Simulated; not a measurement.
CH3NSi: several calculations on one system

## 1. Relaxation

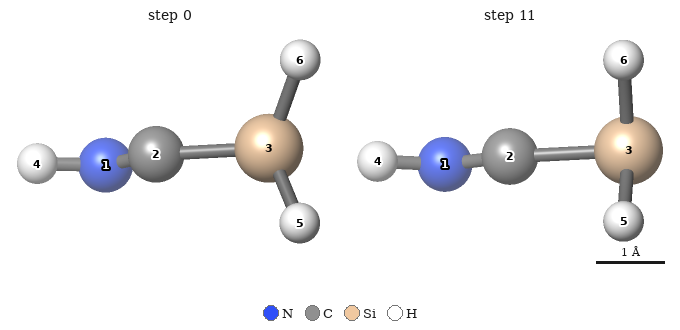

The structure of CH3NSi before (left) and after (right) a relaxation, at one scale.

The picture is a ball-and-stick view, seen at a tilt.

The run was meant to prepare an end point of a later path (torsion) calculation, from a guessed geometry; whether the relaxed structure still is that end point isn't judged here.

Computed with RKS BLYP-D4/def2-SVP. Set-up: no spin polarisation; force threshold 0.015 eV/Å; at most 40 steps.

Question: Summarise the run.

Answer: Over 9 accepted moves (11 points after the start) the energy falls by 0.350 eV. Largest force component: 0.78 eV/Å at the start, 0.0054 eV/Å at the end. The line search rejected the trial steps at points 4, 7 of the run, counted from 0. The atom that moves furthest after the best rigid fit is Si3 (0.36 Å). By element the largest moves are Si 0.36 Å, C 0.27 Å, H 0.25 Å, N 0.07 Å. Some distances before and after: C2–Si3 1.767 → 1.839 Å, Si3–H5 1.452 → 1.516 Å, N1–C2 1.234 → 1.214 Å, N1–H4 1.019 → 1.029 Å. Bond angles that change, for instance: C2–Si3–H6 116.6° → 98.0°, C2–Si3–H5 116.5° → 98.0°, N1–C2–Si3 146.9° → 160.1°.

## 2. Relaxation

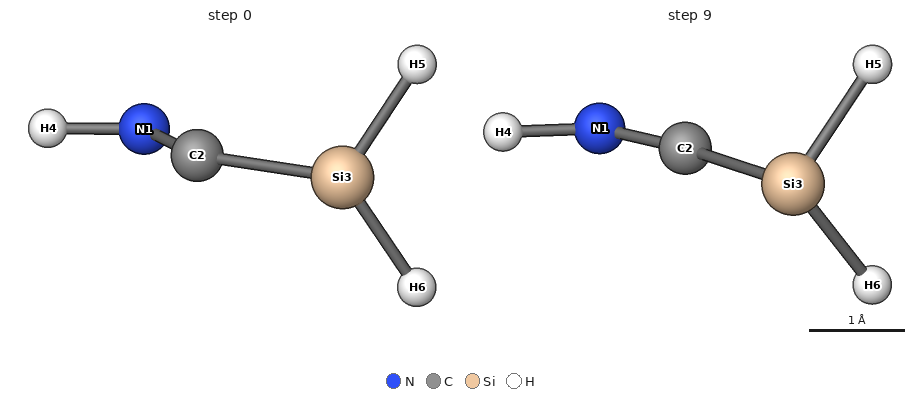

The structure of CH₃NSi before (left) and after (right) a relaxation, at one scale.

A ball-and-stick model, seen at a tilt.

The run was meant to prepare an end point of a later path (torsion) calculation, from a guessed geometry; whether the relaxed structure still is that end point isn't judged here.

All numbers below come from an electronic-structure code, RKS BLYP-D4/def2-SVP.

Input
```yaml
crystal:
  periodic: [false, false, false]
  atoms:
    - { symbol: "N", position_ang: [1.22581, 0.86377, -0.94824] }
    - { symbol: C, position_ang: [0.24725, 0.45007, -0.32134] }
    - { symbol: Si, position_ang: [-0.45624, -0.86803, 0.62218] }
    - { symbol: H, position_ang: [1.17466, 1.7854, -1.38057] }
    - { symbol: H, position_ang: [0.10168, -1.08675, 1.94505] }
    - { symbol: H, position_ang: [-0.76782, -2.089, -0.0993] }
basis:
  gaussian: { orbitals: def2-SVP }
hamiltonian:
  xc: blyp
  dispersion: d4
relax:
  f_tol: 0.015
  max_steps: 40
```

Run as
```bash
dft run input.yaml --threads 1 --pin off --max-ram 2048MiB --backend cpu --events-out ev --progress --plain --runs-dir out
```

What changed between the two?

Answer. Over 8 accepted moves (9 points after the start) the energy falls by 82.9 kJ/mol. The largest force component goes from 2.2 to 0.013 eV/Å. The line search rejected the trial step at point 6 of the run, counted from 0. C2 moves most after the best rigid fit: 0.42 Å. By element the largest moves are C 0.42 Å, Si 0.28 Å, H 0.16 Å, N 0.05 Å. Near-neighbour distances that change, for instance: C2–Si3 1.767 → 1.841 Å, Si3–H5 1.452 → 1.517 Å, N1–C2 1.234 → 1.210 Å, N1–H4 1.019 → 1.029 Å. Bond angles that change, for instance: N1–C2–Si3 146.9° → 169.8°, C2–Si3–H6 116.6° → 98.3°, C2–Si3–H5 116.5° → 98.3°.

## 3. Path

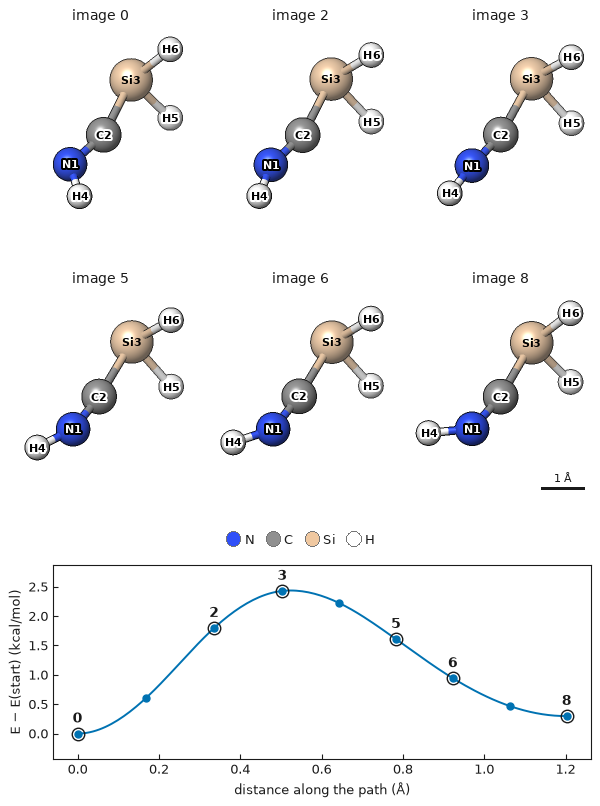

A search for the minimum-energy path of CH₃NSi by the nudged elastic band. Images are numbered from 0 (start) to 8 (end). The picture is a ball-and-stick view, seen from a free direction.

These are results of RKS BLYP-D4/def2-SVP, not measurements.

Input file:
```yaml
crystal:
  periodic: [false, false, false]
  atoms:
    - { symbol: "N", position_ang: [1.163858, 0.894069, -0.935719] }
    - { symbol: C, position_ang: [0.389632, 0.228239, -0.278403] }
    - { symbol: Si, position_ang: [-0.286278, -1.174744, 0.699198] }
    - { symbol: H, position_ang: [1.001372, 1.832749, -1.325657] }
    - { symbol: H, position_ang: [-1.56411, -1.386517, -0.089372] }
    - { symbol: H, position_ang: [-0.704474, -0.393806, 1.929954] }
basis:
  gaussian: { orbitals: def2-SVP }
hamiltonian:
  xc: blyp
  dispersion: d4
neb:
  order_check: false
  images: 7
  f_tol: 0.05
  max_iterations: 60
  initial_path: idpp
  final_atoms:
    - { symbol: "N", position_ang: [0.6455941, 1.30700162, -0.9204454] }
    - { symbol: C, position_ang: [0.18520466, 0.3936194, -0.2739565] }
    - { symbol: Si, position_ang: [-0.22571468, -1.14036153, 0.65732942] }
    - { symbol: H, position_ang: [1.56605769, 1.42788343, -1.36428915] }
    - { symbol: H, position_ang: [-1.51503135, -1.491777, -0.05981377] }
    - { symbol: H, position_ang: [-0.65611042, -0.49637592, 1.9611764] }
```

Command:
```bash
dft run input.yaml --threads 1 --pin off --max-ram 2048MiB --backend cpu --events-out ev --progress --plain --runs-dir out
```

> Read off the barrier and say what moves.

Forward barrier 2.43 kcal/mol, backward barrier 2.13 kcal/mol, with image 3 at the top; the reaction energy is +0.30 kcal/mol. The motion is an in-plane inversion: the angle C2–N1–H4 opens from 127° to 176° on the way and closes on the other side (131° at the end). No bond forms or breaks between the ends. Bond angles that change up to the highest image, for instance: C2–N1–H4 127.2° → 176.1°, N1–C2–Si3 160.1° → 167.5°. The band converged in 23 iterations. The largest component of the band force went from 0.96 to 0.023 eV/Å. The climbing image converged on the top of the path. Its vibrational analysis gives one imaginary mode (386i cm⁻¹), as a transition state must have.

Wall-clock times: BLYP-D4/def2-SVP relaxation (2 runs, 6 atoms), 5 to 6.1 s each; BLYP-D4/def2-SVP vibrational analysis, 8.7 s; BLYP-D4/def2-SVP path search (6 atoms), 65 s. They ran on one thread of AMD EPYC 9R45 (Zen 5). The times give a sense of scale, and aren't a controlled comparison. The hosts were shared with other jobs. The program was a development build.
